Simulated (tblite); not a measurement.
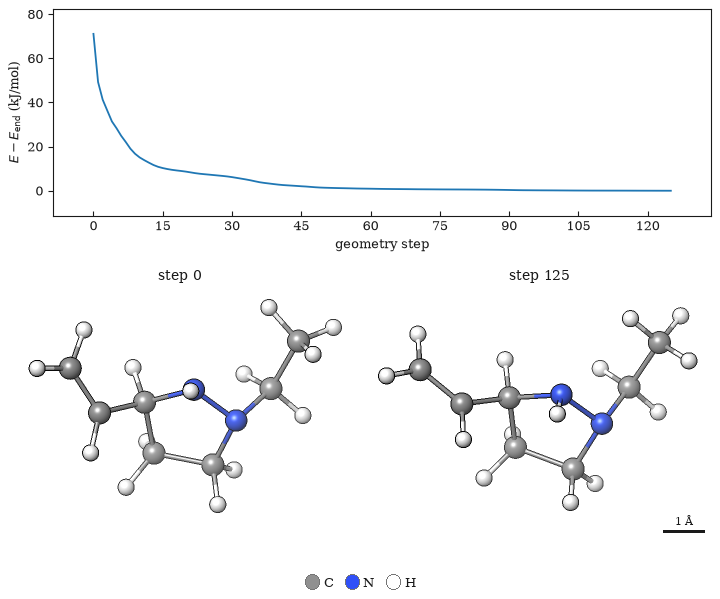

First and last geometry of a relaxation of C7H14N2, with the history of the run. Style: ball-and-stick. Shown at a tilt.

All numbers below come from GFN2-xTB geometry optimisation, gas phase (tblite). 

Read the history and describe the run.

It converged. After 125 geometry steps the energy has fallen by 71.1 kJ/mol. An H atom moves most after the best rigid fit: 0.75 Å. By element the largest moves are H 0.75 Å, C 0.33 Å, N 0.27 Å. Among the contacts that change: C–C 1.485 → 1.541 Å, C–N 1.431 → 1.476 Å, C–C 1.510 → 1.552 Å, C–H 1.118 → 1.089 Å. Among the angles between lasting bonds that change: C–C–C 114.5° → 124.5°, N–N–H 115.4° → 107.1°, C–C–H 122.8° → 114.9°. Among other motions, torsion angles change about C–C by about 30°, C–N by about 20°, N–N by about 20°.
